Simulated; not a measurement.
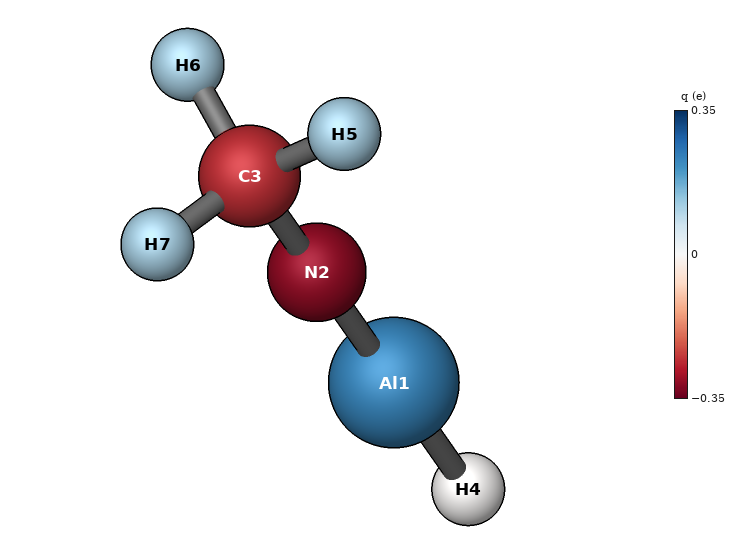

Atoms are coloured by their Mulliken charges. Computed geometry: PBE0-D4/def2-TZVP optimisation. Method: RKS PBE0-D4/def2-TZVP.

List the Mulliken charges.

```json
{"atom": "Al1", "value (e)": "0.23"}
{"atom": "N2", "value (e)": "−0.31"}
{"atom": "C3", "value (e)": "−0.26"}
{"atom": "H4", "value (e)": "0.00"}
{"atom": "H5", "value (e)": "0.11"}
{"atom": "H6", "value (e)": "0.11"}
{"atom": "H7", "value (e)": "0.11"}
```

Mulliken values depend strongly on the basis set and can even reverse the polarity of a bond.

Timing: the PBE0-D4/def2-TZVP relaxation behind this (7 atoms in its input) took 8 s of wall time on 4 threads of Arm Neoverse V1. The host was shared, so the time is rough. The program was a development build.
